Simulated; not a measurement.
AlZnH2OF: nudged elastic band

AlZnH2OF, computed with RKS B3LYP/def2-mTZVP.

It belongs to a series of runs on one base structure; here: band between the two ends. Figures and captions count atoms from 1; the log counts them from 0 in places.

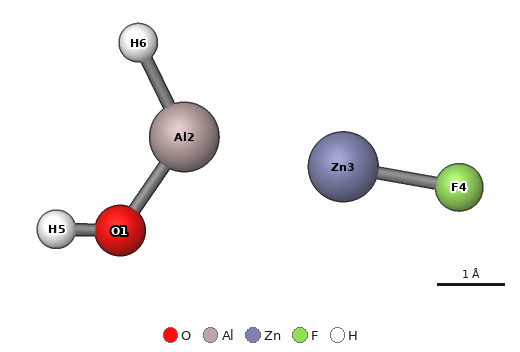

*The starting structure (ball-and-stick view, seen on its broad side; atoms are numbered from 1 in the order of the input). Sticks mark near contacts.*

### Results in brief

| quantity | value |
| --- | --- |
| outcome | converged |
| highest image above the start | 3.163 eV |
| highest image above the end | 1.136 eV |
| hardware | 2 threads of AMD EPYC (Zen 5), 16 GiB of memory available, shared host |
| wall time | 2.3 min (CPU time 4.4 min) |
| peak memory | 0.25 GiB |

### Remarks

Whether the highest image is a saddle point, and of what order, was not checked.

### Input file
```yaml
crystal:
  periodic: [false, false, false]
  atoms:
    - { symbol: O, position_ang: [-1.286249, 1.058109, -0.561429] }
    - { symbol: Al, position_ang: [0.16114, 0.596123, 0.222775] }
    - { symbol: Zn, position_ang: [0.667266, -1.789709, 0.031295] }
    - { symbol: F, position_ang: [1.049692, -3.522972, -0.09851] }
    - { symbol: H, position_ang: [-1.614921, 1.963995, -0.571573] }
    - { symbol: H, position_ang: [1.023071, 1.694454, 0.977431] }
basis:
  gaussian: { orbitals: def2-mTZVP }
hamiltonian:
  xc: b3lyp
neb:
  order_check: false
  images: 5
  f_tol: 0.05
  max_iterations: 60
  final_atoms:
    - { symbol: O, position_ang: [-0.30824088, 1.42844529, -0.11605838] }
    - { symbol: Al, position_ang: [-1.71733564, -0.26819201, -0.45914276] }
    - { symbol: Zn, position_ang: [0.35951547, -1.87373054, -0.04318772] }
    - { symbol: F, position_ang: [1.77006618, -2.97492154, 0.25848234] }
    - { symbol: H, position_ang: [-0.66377384, 2.31398664, 0.05008138] }
    - { symbol: H, position_ang: [0.55976772, 1.37441216, 0.30981414] }
  initial_path:
    images:
      - { positions_ang: [[-1.286249, 1.058109, -0.561429], [0.16114, 0.596123, 0.222775], [0.667266, -1.789709, 0.031295], [1.049692, -3.522972, -0.09851], [-1.614921, 1.963995, -0.571573], [1.023071, 1.694454, 0.977431]] }
      - { positions_ang: [[-1.11853697, 1.1629164, -0.43540454], [0.21736393, 0.50165854, 0.27096253], [0.50456796, -1.86942093, -0.06682807], [1.16354081, -3.43317876, -0.0303122], [-1.54722565, 1.98200116, -0.54196768], [0.78028892, 1.6560236, 0.80353896]] }
      - { positions_ang: [[-0.95082495, 1.2677238, -0.30938008], [0.27358786, 0.40719407, 0.31915006], [0.34186993, -1.94913287, -0.16495114], [1.27738962, -3.34338552, 0.0378856], [-1.47953031, 2.00000732, -0.51236236], [0.53750685, 1.61759319, 0.62964692]] }
      - { positions_ang: [[-0.78311292, 1.3725312, -0.18335562], [0.32981178, 0.31272961, 0.36733759], [0.17917189, -2.0288448, -0.26307421], [1.39123844, -3.25359228, 0.1060834], [-1.41183496, 2.01801348, -0.48275705], [0.29472477, 1.57916279, 0.45575489]] }
      - { positions_ang: [[-0.62482224, 1.39116923, -0.16092321], [-0.35257069, 0.11908907, 0.09184414], [0.23928642, -1.97714005, -0.18977872], [1.51751435, -3.16070203, 0.15688305], [-1.16248126, 2.1166712, -0.30514424], [0.38307242, 1.51091258, 0.40710797]] }
      - { positions_ang: [[-0.46653156, 1.40980726, -0.13849079], [-1.03495317, -0.07455147, -0.18364931], [0.29940094, -1.92543529, -0.11648322], [1.64379026, -3.06781179, 0.2076827], [-0.91312755, 2.21532892, -0.12753143], [0.47142007, 1.44266237, 0.35846106]] }
      - { positions_ang: [[-0.30824088, 1.42844529, -0.11605838], [-1.71733564, -0.26819201, -0.45914276], [0.35951547, -1.87373054, -0.04318772], [1.77006618, -2.97492154, 0.25848234], [-0.66377384, 2.31398664, 0.05008138], [0.55976772, 1.37441216, 0.30981414]] }
```

Launch command:
```bash
dft run input.yaml --threads 2 --pin off --max-ram 3072MiB --backend cpu --events-out ev --progress --plain --runs-dir out
```

### What the program printed
```
Engine: dft, x86_64-unknown-linux-gnu
Functional definition: B3LYP
  parameter a0 = 0.2
  parameter ax = 0.72
  parameter ac = 0.81
  exchange = (1 - a0 - ax)*slater_x + ax*b88_x + a0*exact_x
  correlation = (1 - ac)*vwn_rpa_c + ac*lyp_c
1052 factors; integrals over basis functions are off by at most 4.7e-4 eV
mean field evaluation 1: about -59809.3812 eV, gradient 8.3e1 eV
mean field evaluation 2: about -59738.0008 eV, gradient 2.1e2 eV
mean field evaluation 4: about -59819.2959 eV, gradient 1.9e1 eV
mean field evaluation 8: about -59819.7125 eV, gradient 6.5e-1 eV
mean field evaluation 16: about -59819.7135 eV, gradient 1.7e-5 eV
mean field -59819.71347050 eV, -2198.3339227827 hartree, gradient 1.7e-5 eV, S^2 0.000000; 0 other end points of the search recorded, 0 dependent functions left out
the calculation of the forces begins
reference -59819.71372963 eV, -2198.3339323058 hartree; 31, 31 occupied and 73, 73 virtual orbitals, 1052 factors
1052 factors; integrals over basis functions are off by at most 8.7e-4 eV
mean field evaluation 32: about -59817.6862 eV, gradient 8.4e-4 eV
mean field -59817.68615950 eV, -2198.2594204777 hartree, gradient 6.2e-5 eV, S^2 0.000000; 0 other end points of the search recorded, 0 dependent functions left out
[... from here on the field's lines of each further geometry are left out, up to the last ...]
NEB iter   1: max|band force component| = 2.755e1 eV/Å  barrier→ = 9.5208 eV  barrier← = 7.4935 eV  Δτ_max = 0.1978 Å  (205 SCF iters)
NEB iter   2: max|band force component| = 1.078e1 eV/Å  barrier→ = 5.9262 eV  barrier← = 3.8989 eV  Δτ_max = 0.1982 Å  (167 SCF iters)
NEB iter   3: max|band force component| = 5.204e0 eV/Å  barrier→ = 4.3937 eV  barrier← = 2.3664 eV  Δτ_max = 0.2000 Å  (163 SCF iters)
NEB iter   4: max|band force component| = 2.084e0 eV/Å  barrier→ = 3.3273 eV  barrier← = 1.3000 eV  Δτ_max = 0.2000 Å  (167 SCF iters)
NEB iter   5: max|band force component| = 2.718e0 eV/Å  barrier→ = 2.9006 eV  barrier← = 0.8733 eV  Δτ_max = 0.1006 Å  (167 SCF iters)
NEB iter   6: max|band force component| = 2.300e0 eV/Å  barrier→ = 2.7340 eV  barrier← = 0.7067 eV  Δτ_max = 0.1005 Å  (162 SCF iters)
NEB iter   7: max|band force component| = 1.505e0 eV/Å  barrier→ = 2.7132 eV  barrier← = 0.6859 eV  Δτ_max = 0.1982 Å  (163 SCF iters)
NEB iter   8: max|band force component| = 1.900e0 eV/Å  barrier→ = 3.1688 eV  barrier← = 1.1415 eV  Δτ_max = 0.2000 Å  (163 SCF iters)
NEB iter   9: max|band force component| = 2.143e0 eV/Å  barrier→ = 3.9292 eV  barrier← = 1.9019 eV  Δτ_max = 0.0993 Å  (170 SCF iters)
NEB iter  10: max|band force component| = 1.304e0 eV/Å  barrier→ = 3.9165 eV  barrier← = 1.8892 eV  Δτ_max = 0.1002 Å  (160 SCF iters)
NEB iter  11: max|band force component| = 1.014e0 eV/Å  barrier→ = 3.6131 eV  barrier← = 1.5858 eV  Δτ_max = 0.2000 Å  (161 SCF iters)
NEB iter  12: max|band force component| = 1.520e0 eV/Å  barrier→ = 2.9483 eV  barrier← = 0.9210 eV  Δτ_max = 0.0995 Å  (172 SCF iters)
NEB iter  13: max|band force component| = 1.672e0 eV/Å  barrier→ = 3.1897 eV  barrier← = 1.1624 eV  Δτ_max = 0.0973 Å  (163 SCF iters)
NEB iter  14: max|band force component| = 1.510e0 eV/Å  barrier→ = 3.3453 eV  barrier← = 1.3180 eV  CI = image 3  Δτ_max = 0.1935 Å  (161 SCF iters)
NEB iter  15: max|band force component| = 7.242e-1 eV/Å  barrier→ = 3.4178 eV  barrier← = 1.3905 eV  CI = image 3  Δτ_max = 0.1980 Å  (161 SCF iters)
NEB iter  16: max|band force component| = 3.897e-1 eV/Å  barrier→ = 3.3299 eV  barrier← = 1.3026 eV  CI = image 3  Δτ_max = 0.1974 Å  (158 SCF iters)
NEB iter  17: max|band force component| = 2.802e-1 eV/Å  barrier→ = 3.2658 eV  barrier← = 1.2385 eV  CI = image 3  Δτ_max = 0.1974 Å  (157 SCF iters)
NEB iter  18: max|band force component| = 3.656e-1 eV/Å  barrier→ = 3.2361 eV  barrier← = 1.2088 eV  CI = image 3  Δτ_max = 0.1027 Å  (158 SCF iters)
NEB iter  19: max|band force component| = 5.036e0 eV/Å  barrier→ = 3.2228 eV  barrier← = 1.1955 eV  CI = image 3  Δτ_max = 0.0499 Å  (162 SCF iters)
NEB iter  20: max|band force component| = 2.558e0 eV/Å  barrier→ = 3.2136 eV  barrier← = 1.1863 eV  CI = image 3  Δτ_max = 0.0993 Å  (163 SCF iters)
NEB iter  21: max|band force component| = 6.144e-1 eV/Å  barrier→ = 3.1922 eV  barrier← = 1.1649 eV  CI = image 3  Δτ_max = 0.1988 Å  (161 SCF iters)
NEB iter  22: max|band force component| = 2.498e-1 eV/Å  barrier→ = 3.1779 eV  barrier← = 1.1506 eV  CI = image 3  Δτ_max = 0.1992 Å  (159 SCF iters)
NEB iter  23: max|band force component| = 2.853e-1 eV/Å  barrier→ = 3.1707 eV  barrier← = 1.1434 eV  CI = image 3  Δτ_max = 0.1003 Å  (163 SCF iters)
NEB iter  24: max|band force component| = 3.196e-1 eV/Å  barrier→ = 3.1665 eV  barrier← = 1.1392 eV  CI = image 3  Δτ_max = 0.0506 Å  (163 SCF iters)
NEB iter  25: max|band force component| = 2.657e-1 eV/Å  barrier→ = 3.1643 eV  barrier← = 1.1370 eV  CI = image 3  Δτ_max = 0.0500 Å  (165 SCF iters)
NEB iter  26: max|band force component| = 2.161e-1 eV/Å  barrier→ = 3.1637 eV  barrier← = 1.1364 eV  CI = image 3  Δτ_max = 0.0501 Å  (157 SCF iters)
NEB iter  27: max|band force component| = 1.214e-1 eV/Å  barrier→ = 3.1635 eV  barrier← = 1.1362 eV  CI = image 3  Δτ_max = 0.0999 Å  (142 SCF iters)
NEB iter  28: max|band force component| = 6.367e-2 eV/Å  barrier→ = 3.1634 eV  barrier← = 1.1361 eV  CI = image 3  Δτ_max = 0.0997 Å  (143 SCF iters)
NEB iter  29: max|band force component| = 8.391e-2 eV/Å  barrier→ = 3.1634 eV  barrier← = 1.1360 eV  CI = image 3  Δτ_max = 0.0499 Å  (140 SCF iters)
the calculation of the forces begins
reference -59817.54366187 eV, -2198.2541837865 hartree; 31, 31 occupied and 73, 73 virtual orbitals, 1052 factors
1052 factors; integrals over basis functions are off by at most 8.4e-4 eV
mean field -59816.55012674 eV, -2198.2176720439 hartree, gradient 2.1e-5 eV, S^2 0.000000; 1 other end points of the search recorded, 0 dependent functions left out
the calculation of the forces begins
reference -59816.55037980 eV, -2198.2176813435 hartree; 31, 31 occupied and 73, 73 virtual orbitals, 1052 factors
NEB iter  30: max|band force component| = 4.438e-2 eV/Å  barrier→ = 3.1633 eV  barrier← = 1.1360 eV  CI = image 3  Δτ_max = 0.0000 Å  (335 SCF iters)
```

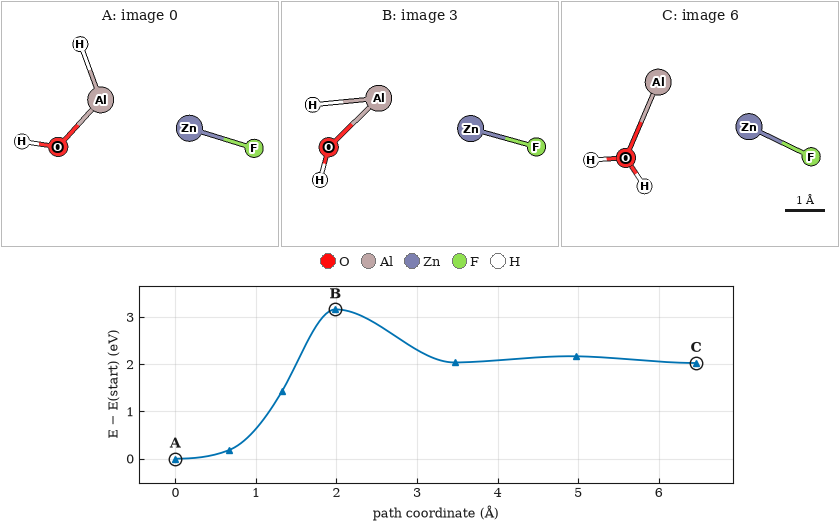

*Images of the last band (counted from 0; ball-and-stick, seen on its broad side) above the energy along the path; the line is a cubic interpolation that uses the forces.*

The highest image is number 3, 3.163 eV above the start and 1.136 eV above the end (the climbing image); the end lies 2.027 eV above the start. The path is 6.46 Å long. The band converged in 30 iterations.

```
Total energy: -59816.55037980 eV, -2198.2176813435 hartree
Atom 0 at    -0.433888     1.606319    -0.439053 Å, force    -0.000655    -0.001747    -0.001417 eV/Å
Atom 1 at     0.404697     0.450373     0.798625 Å, force    -0.001849     0.001019     0.000798 eV/Å
Atom 2 at     0.715994    -1.965861     0.068645 Å, force     0.000471    -0.001385    -0.000583 eV/Å
Atom 3 at     0.960548    -3.689013    -0.360465 Å, force    -0.000010     0.001396     0.000018 eV/Å
Atom 4 at    -1.309974     1.569082    -0.869938 Å, force     0.000755     0.000255     0.000940 eV/Å
Atom 5 at    -0.337378     2.029100     0.802174 Å, force     0.001288     0.000463     0.000244 eV/Å
Dipole moment:    -0.397145     0.691454     0.025456 e Å
this run last wrote the band of iteration 30 to [file]
```

### The last band as extended XYZ (Å, eV, eV/Å)
```
6
Properties=species:S:1:pos:R:3:forces:R:3 image=0 energy=-59819.71347
O    -1.2862    1.0581   -0.5614    0.0001   0.0017   0.0006
Al    0.1611    0.5961    0.2228    0.0005  -0.0022  -0.0002
Zn    0.6673   -1.7897    0.0313   -0.0015   0.0062   0.0005
F     1.0497   -3.5230   -0.0985    0.0010  -0.0075  -0.0011
H    -1.6149    1.9640   -0.5716    0.0005  -0.0015  -0.0001
H     1.0231    1.6945    0.9774   -0.0006   0.0033   0.0003
6
Properties=species:S:1:pos:R:3:forces:R:3 image=1 energy=-59819.53469
O    -1.0297    0.9940   -0.6983   -0.3123  -0.3428  -0.0775
Al    0.3468    0.6562    0.2540   -0.2123   0.0248  -0.0695
Zn    0.7717   -1.7814    0.0431    0.0317   0.1524   0.0208
F     0.7826   -3.5546   -0.1734    0.0629   0.1565   0.0374
H    -1.6250    1.7080   -0.4505    0.0170   0.2071  -0.1692
H     0.7536    1.9779    1.0252    0.4129  -0.1980   0.2580
6
Properties=species:S:1:pos:R:3:forces:R:3 image=2 energy=-59818.28361
O    -0.6675    1.2977   -0.7010   -0.4058  -1.2440  -1.2713
Al    0.4424    0.6223    0.4304   -1.0139   0.4698  -0.5523
Zn    0.7574   -1.8978    0.0658    0.1864   0.3273   0.1771
F     0.8122   -3.6622   -0.2529   -0.0122   0.3259   0.0580
H    -1.5770    1.5459   -0.5300   -0.1112   0.2080  -0.0595
H     0.2325    2.0941    0.9877    1.3567  -0.0869   1.6480
6
Properties=species:S:1:pos:R:3:forces:R:3 image=3 energy=-59816.55013
O    -0.4339    1.6063   -0.4391   -0.0007  -0.0017  -0.0014
Al    0.4047    0.4504    0.7986   -0.0018   0.0010   0.0008
Zn    0.7160   -1.9659    0.0686    0.0005  -0.0014  -0.0006
F     0.9605   -3.6890   -0.3605    0.0000   0.0014   0.0000
H    -1.3100    1.5691   -0.8699    0.0008   0.0003   0.0009
H    -0.3374    2.0291    0.8022    0.0013   0.0005   0.0002
6
Properties=species:S:1:pos:R:3:forces:R:3 image=4 energy=-59817.67513
O    -0.2382    1.4748    0.0218    0.0058  -0.0436   0.0100
Al   -0.8879   -0.1019    1.4795    0.0086   0.0118   0.0072
Zn    0.4313   -1.9052    0.0507    0.0150  -0.0041  -0.0057
F     1.3923   -3.1987   -0.7852   -0.0246   0.0207  -0.0069
H    -0.0875    1.3743   -0.9303    0.0414  -0.0224   0.0095
H    -0.6100    2.3568    0.1634   -0.0462   0.0376  -0.0140
6
Properties=species:S:1:pos:R:3:forces:R:3 image=5 energy=-59817.54341
O    -0.0601    1.4756   -0.0718   -0.0008  -0.0050  -0.0046
Al   -1.6326   -0.3458    0.2524   -0.0032   0.0005  -0.0084
Zn    0.3873   -2.0237    0.0157    0.0035  -0.0029   0.0006
F     1.7570   -3.1923   -0.1934   -0.0023   0.0069   0.0076
H    -0.4442    2.0698   -0.7353   -0.0146   0.0126   0.0097
H    -0.0074    2.0164    0.7324    0.0174  -0.0122  -0.0049
6
Properties=species:S:1:pos:R:3:forces:R:3 image=6 energy=-59817.68616
O    -0.3082    1.4284   -0.1161   -0.0041  -0.0027  -0.0037
Al   -1.7173   -0.2682   -0.4591    0.0049   0.0024   0.0018
Zn    0.3595   -1.8737   -0.0432   -0.0019  -0.0021  -0.0015
F     1.7701   -2.9749    0.2585    0.0009  -0.0010   0.0008
H    -0.6638    2.3140    0.0501    0.0000   0.0016   0.0015
H     0.5598    1.3744    0.3098    0.0002   0.0017   0.0011
```
